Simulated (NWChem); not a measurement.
## GW calculation, with input and output: AlH$_{3}$ (charge −1) (part 1 of 4)

AlH$_{3}$, charge −1, multiplicity 2, SMILES [AlH3-], computed with G0W0 (revM06)/pcseg-1, UKS (NWChem 7.3.0).

The geometry comes from this level: GFN2-xTB.

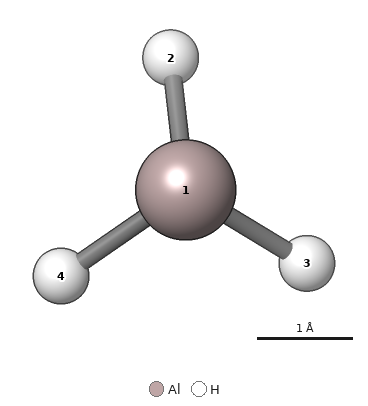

Fig. 1: The input geometry (ball-and-stick view, seen on its broad side; atoms are numbered from 1 in the order of the input). Sticks mark near contacts.

### The input
```
start alh3
title "AlH3 gw"
memory 2200 mb
charge -1

geometry units atomic autosym 0.001 nocenter noautoz
  Al  -0.30435929   0.86048679  -0.58063725
  H    0.89179955   1.42498578   2.31385626
  H   -2.55133814  -1.29230811   0.09543117
  H    1.96389788  -0.99316446  -1.82866907
end

basis "ao basis" spherical bse
  * library pcseg-1
end

basis "ri basis" spherical bse
  * library def2-SVP-RIFIT
end

dft
  xc revm06
  mult 2
  grid fine
  convergence nodiis
  direct
  iterations 75
  mulliken
end

gw
  method analytic
  states alpha occ 5 vir 3
  states beta occ 5 vir 3
  rpa
end

task dft gw
```

Hardware: 1 thread of AMD EPYC (Zen 5), 16 GiB of memory available, shared host.

Launched with:
```bash
nwchem alh3.nw > alh3.out
```

### What the program printed
```
Northwest Computational Chemistry Package (NWChem) 7.3.0
             --------------------------------------------------------

           Job information
           ---------------

    nwchem branch   = 7.3.0
    use scalapack   = T
    input           = alh3.nw
    prefix          = alh3.
    data base       = ./alh3.db
    status          = startup
    nproc           =        1

           Memory information
           ------------------

    heap     =     72089594 doubles =      550.0 Mbytes
    stack    =     72089599 doubles =      550.0 Mbytes
    global   =    144179200 doubles =     1100.0 Mbytes (distinct from heap & stack)
    total    =    288358393 doubles =     2200.0 Mbytes
    verify   = yes
    hardfail = no

           Directory information
           ---------------------

  0 permanent = .
  0 scratch   = .

                                NWChem Input Module
                                -------------------

                                      AlH3 gw
                                      -------
 C1  symmetry detected

                             Geometry "geometry" -> ""
                             -------------------------

 Output coordinates in a.u. (scale by  1.000000000 to convert to a.u.)

  No.       Tag          Charge          X              Y              Z
 ---- ---------------- ---------- -------------- -------------- --------------
    1 Al                  13.0000     0.00011540     0.00002512     0.14533905
    2 H                    1.0000     2.83077926     0.17741720    -1.29806732
    3 H                    1.0000    -1.26317859    -2.54284001    -1.29633828
    4 H                    1.0000    -1.57069026     2.36475018    -1.29661863

      Atomic Mass
      -----------

      Al                26.981540
      H                  1.007825

 Effective nuclear repulsion energy (a.u.)      12.8604091215

            Nuclear Dipole moment (a.u.)
            ----------------------------
        X                 Y               Z
 ---------------- ---------------- ----------------
    -0.0015893429    -0.0003460131    -2.0016165320

            XYZ format geometry
            -------------------
     4
 geometry
 Al                    0.00006107     0.00001330     0.07691012
 H                     1.49798398     0.09388515    -0.68690769
 H                    -0.66844537    -1.34561308    -0.68599273
 H                    -0.83117355     1.25137199    -0.68614108

 Summary of "ao basis" -> "" (spherical)
 ------------------------------------------------------------------------------
       Tag                 Description            Shells   Functions and Types
 ---------------- ------------------------------  ------  ---------------------
 *                          pcseg-1                   on all atoms

 Summary of "ri basis" -> "" (spherical)
 ------------------------------------------------------------------------------
       Tag                 Description            Shells   Functions and Types
 ---------------- ------------------------------  ------  ---------------------
 *                       def2-SVP-RIFIT               on all atoms

                                 NWChem GW Module
                                 ----------------

                                      AlH3 gw

                                 NWChem DFT Module
                                 -----------------

                                      AlH3 gw

                      Basis "ao basis" -> "ao basis" (spherical)
                      -----
  [basis functions not shown]

 Summary of "ao basis" -> "ao basis" (spherical)
 ------------------------------------------------------------------------------
       Tag                 Description            Shells   Functions and Types
 ---------------- ------------------------------  ------  ---------------------
 Al                         pcseg-1                  8       18   4s3p1d
 H                          pcseg-1                  3        5   2s1p

 Summary of "ao basis" -> "ao basis" (spherical)
 ------------------------------------------------------------------------------
       Tag                 Description            Shells   Functions and Types
 ---------------- ------------------------------  ------  ---------------------
 Al                         pcseg-1                  8       18   4s3p1d
 H                          pcseg-1                  3        5   2s1p

  Caching 1-el integrals

            General Information
            -------------------
          SCF calculation type: DFT
          Wavefunction type:  spin polarized.
          No. of atoms     :     4
          No. of electrons :    17
           Alpha electrons :     9
            Beta electrons :     8
          Charge           :    -1
          Spin multiplicity:     2
          Use of symmetry is: off; symmetry adaption is: off
          Maximum number of iterations:  75
          This is a Direct SCF calculation.
          AO basis - number of functions:    33
                     number of shells:    17
          Convergence on energy requested:  1.00D-06
          Convergence on density requested:  1.00D-05
          Convergence on gradient requested:  5.00D-04

              XC Information
              --------------
                       revM06 Method XC Functional
                     Hartree-Fock (Exact) Exchange  0.404
                        revM06 Exchange Functional  1.000
                      revM06 Correlation Potential  1.000

             Grid Information
             ----------------
          Grid used for XC integration:  fine
          Radial quadrature: Mura-Knowles
          Angular quadrature: Lebedev.
          Tag              B.-S. Rad. Rad. Pts. Rad. Cut. Ang. Pts.
          ---              ---------- --------- --------- ---------
          Al                  1.25      123           8.0       770
          H                   0.35       60           9.0       590
          Grid pruning is: on
          Number of quadrature shells:   303
          Spatial weights used:  Erf1

          Convergence Information
          -----------------------
          Convergence aids based upon iterative change in
          total energy or number of iterations.
          Levelshifting, if invoked, occurs when the
          HOMO/LUMO gap drops below (HL_TOL):  1.00D-02
          DIIS, if invoked, will attempt to extrapolate
          using up to (NFOCK): 10 stored Fock matrices.

                    Damping( 0%)  Levelshifting(0.5)       DIIS
                  --------------- ------------------- ---------------
          dE  on:    start            ASAP                 N/A
          dE off:    2 iters         75 iters              N/A

      Screening Tolerance Information
      -------------------------------
          Density screening/tol_rho:  1.00D-10
          AO Gaussian exp screening on grid/accAOfunc:  14
          CD Gaussian exp screening on grid/accCDfunc:  20
          XC Gaussian exp screening on grid/accXCfunc:  20
          Schwarz screening/accCoul:  1.00D-08

      Superposition of Atomic Density Guess
      -------------------------------------

 Sum of atomic energies:        -243.34513620

 Renormalizing density from      16.00 to     17

      Non-variational initial energy
      ------------------------------

 Total energy =    -252.143986
 1-e energy   =    -386.278096
 2-e energy   =     121.273701
 HOMO         =       0.183088
 LUMO         =       0.290005

   Time after variat. SCF:      0.1

     ---------------------------------------------
      Total Density - Mulliken Population Analysis
     ---------------------------------------------

    Atom       Charge   Shell Charges
 -----------   ------   -------------------------------------------------------
    1 Al  13    12.60   2.00  1.97  0.49  0.64  5.90  0.50  1.07  0.03
    2 H    1     1.47   0.74  0.73  0.00
    3 H    1     1.47   0.74  0.73  0.00
    4 H    1     1.47   0.74  0.73  0.00

     --------------------------------------------
      Spin Density - Mulliken Population Analysis
     --------------------------------------------

    Atom       Charge   Shell Charges
 -----------   ------   -------------------------------------------------------
    1 Al  13     0.94   0.00  0.00  0.02  0.14  0.00  0.06  0.71 -0.00
    2 H    1     0.02   0.01  0.01  0.00
    3 H    1     0.02   0.01  0.01  0.00
    4 H    1     0.02   0.01  0.01  0.00
   Time prior to 1st pass:      0.1

 Grid_pts file          = ./alh3.gridpts.0
 Record size in doubles =  12289        No. of grid_pts per rec  =   3070
 Max. records in memory =     85        Max. recs in file   = *********

           Memory utilization after 1st SCF pass:
           Heap Space remaining (MW):       37.49            37488282
          Stack Space remaining (MW):       72.09            72089156

   convergence    iter        energy       DeltaE   RMS-Dens  Diis-err    time
 ---------------- ----- ----------------- --------- --------- ---------  ------
 d= 0,ls=0.0          1   -244.0236909887 -2.57D+02  3.38D-02               0.3
                                                     1.99D-02
 d= 0,ls=0.0          2   -244.1331983817 -1.10D-01  1.43D-02               0.5
                                                     1.10D-02
 d= 0,ls=0.0          3   -244.1554266411 -2.22D-02  6.22D-03               0.8
                                                     4.14D-03
 d= 0,ls=0.0          4   -244.1597174305 -4.29D-03  2.67D-03               1.0
                                                     2.06D-03
 d= 0,ls=0.0          5   -244.1606117964 -8.94D-04  1.29D-03               1.2
                                                     8.69D-04
  Resetting Diis
 d= 0,ls=0.0          6   -244.1607980230 -1.86D-04  5.51D-04               1.5
                                                     4.24D-04
 d= 0,ls=0.0          7   -244.1608374328 -3.94D-05  2.67D-04               1.7
                                                     1.82D-04
 d= 0,ls=0.0          8   -244.1608457452 -8.31D-06  1.16D-04               1.9
                                                     8.89D-05
 d= 0,ls=0.0          9   -244.1608475058 -1.76D-06  5.60D-05               2.2
                                                     3.85D-05
 d= 0,ls=0.0         10   -244.1608478781 -3.72D-07  2.46D-05               2.4
                                                     1.87D-05
 d= 0,ls=0.0         11   -244.1608479572 -7.90D-08  1.18D-05               2.6
                                                     8.15D-06
 d= 0,ls=0.0         12   -244.1608479738 -1.66D-08  5.22D-06               2.8
                                                     3.95D-06

         Total DFT energy =     -244.160847973799
      One electron energy =     -367.948594940410
           Coulomb energy =      130.763044862226
    Exchange-Corr. energy =      -19.835707017081
 Nuclear repulsion energy =       12.860409121466

 Numeric. integr. density =       16.999999601197

     Total iterative time =      2.8s

                    DFT Final Alpha Molecular Orbital Analysis
                    ------------------------------------------

 Vector    1  Occ=1.000000D+00  E=-5.634732D+01
              MO Center=  6.1D-05,  1.3D-05,  7.7D-02, r^2= 5.5D-03
   Bfn.  Coefficient  Atom+Function         Bfn.  Coefficient  Atom+Function
  ----- ------------  ---------------      ----- ------------  ---------------
     1      0.998216  1 Al s

 Vector    2  Occ=1.000000D+00  E=-4.075392D+00
              MO Center=  6.0D-05,  1.3D-05,  7.9D-02, r^2= 1.3D-01
   Bfn.  Coefficient  Atom+Function         Bfn.  Coefficient  Atom+Function
  ----- ------------  ---------------      ----- ------------  ---------------
     2      1.030704  1 Al s                  1     -0.288964  1 Al s

 Vector    3  Occ=1.000000D+00  E=-2.591887D+00
              MO Center=  6.0D-05,  1.3D-05,  7.5D-02, r^2= 1.3D-01
   Bfn.  Coefficient  Atom+Function         Bfn.  Coefficient  Atom+Function
  ----- ------------  ---------------      ----- ------------  ---------------
     7      0.996343  1 Al pz

 Vector    4  Occ=1.000000D+00  E=-2.588384D+00
              MO Center=  6.8D-05,  3.0D-05,  7.7D-02, r^2= 1.3D-01
   Bfn.  Coefficient  Atom+Function         Bfn.  Coefficient  Atom+Function
  ----- ------------  ---------------      ----- ------------  ---------------
     6      0.872001  1 Al py                 5      0.482054  1 Al px

 Vector    5  Occ=1.000000D+00  E=-2.588382D+00
              MO Center=  5.7D-05, -3.2D-06,  7.7D-02, r^2= 1.3D-01
   Bfn.  Coefficient  Atom+Function         Bfn.  Coefficient  Atom+Function
  ----- ------------  ---------------      ----- ------------  ---------------
     5      0.872001  1 Al px                 6     -0.482054  1 Al py

 Vector    6  Occ=1.000000D+00  E=-2.334048D-01
              MO Center=  6.9D-04,  1.5D-04, -3.4D-01, r^2= 2.5D+00
   Bfn.  Coefficient  Atom+Function         Bfn.  Coefficient  Atom+Function
  ----- ------------  ---------------      ----- ------------  ---------------
     3      0.465266  1 Al s                  2     -0.324172  1 Al s
     4      0.208684  1 Al s                 19      0.196402  2 H  s
    24      0.196017  3 H  s                 29      0.196076  4 H  s
    20      0.094341  2 H  s                 25      0.094206  3 H  s
    30      0.094228  4 H  s                  1      0.052794  1 Al s

 Vector    7  Occ=1.000000D+00  E=-9.917363D-02
              MO Center=  5.6D-01,  1.4D-01, -5.0D-01, r^2= 2.8D+00
   Bfn.  Coefficient  Atom+Function         Bfn.  Coefficient  Atom+Function
  ----- ------------  ---------------      ----- ------------  ---------------
    19      0.370770  2 H  s                 20      0.327162  2 H  s
     8      0.306114  1 Al px                29     -0.216174  4 H  s
    30     -0.190815  4 H  s                 24     -0.154829  3 H  s
    25     -0.136677  3 H  s                  5     -0.134365  1 Al px
    11      0.074709  1 Al px                18      0.038855  1 Al d  2

 Vector    8  Occ=1.000000D+00  E=-9.913697D-02
              MO Center= -5.6D-01, -1.4D-01, -5.0D-01, r^2= 2.8D+00
   Bfn.  Coefficient  Atom+Function         Bfn.  Coefficient  Atom+Function
  ----- ------------  ---------------      ----- ------------  ---------------
    24      0.338843  3 H  s                  9     -0.306026  1 Al py
    29     -0.303382  4 H  s                 25      0.299133  3 H  s
    30     -0.267813  4 H  s                  6      0.134304  1 Al py
    12     -0.074760  1 Al py                14      0.038860  1 Al d -2
    19     -0.035395  2 H  s                 20     -0.031236  2 H  s

 Vector    9  Occ=1.000000D+00  E= 3.518697D-03
              MO Center=  1.9D-04,  5.4D-05,  6.1D-01, r^2= 3.6D+00
   Bfn.  Coefficient  Atom+Function         Bfn.  Coefficient  Atom+Function
  ----- ------------  ---------------      ----- ------------  ---------------
     4      0.491024  1 Al s                 10      0.456408  1 Al pz
    13      0.363760  1 Al pz                 3      0.254030  1 Al s
     7     -0.167901  1 Al pz                20     -0.162883  2 H  s
    25     -0.162983  3 H  s                 30     -0.162982  4 H  s
     2     -0.161196  1 Al s                 19     -0.118411  2 H  s

 Vector   10  Occ=0.000000D+00  E= 2.233444D-01
              MO Center= -1.4D-01,  3.6D-01,  4.7D-01, r^2= 7.7D+00
   Bfn.  Coefficient  Atom+Function         Bfn.  Coefficient  Atom+Function
  ----- ------------  ---------------      ----- ------------  ---------------
    11      1.079927  1 Al px                12      0.887555  1 Al py
    25      0.889223  3 H  s                 20     -0.790297  2 H  s
     8      0.142600  1 Al px                24      0.143083  3 H  s
    19     -0.127072  2 H  s                  9      0.117280  1 Al py
    30     -0.098991  4 H  s                 17     -0.046720  1 Al d  1

 Vector   11  Occ=0.000000D+00  E= 2.233448D-01
              MO Center=  1.5D-01, -3.6D-01,  4.7D-01, r^2= 7.7D+00
   Bfn.  Coefficient  Atom+Function         Bfn.  Coefficient  Atom+Function
  ----- ------------  ---------------      ----- ------------  ---------------
    12      1.079929  1 Al py                30     -0.969664  4 H  s
    11     -0.887562  1 Al px                20      0.570577  2 H  s
    25      0.399127  3 H  s                 29     -0.155998  4 H  s
     9      0.142703  1 Al py                 8     -0.117200  1 Al px
    19      0.091752  2 H  s                 24      0.064167  3 H  s
```

Time and hardware: the NWChem run behind this (4 atoms in its input) took 3.9 s of wall time on one thread of AMD EPYC 9R45 (Zen 5). The machine was shared with other jobs, which can slow a run.
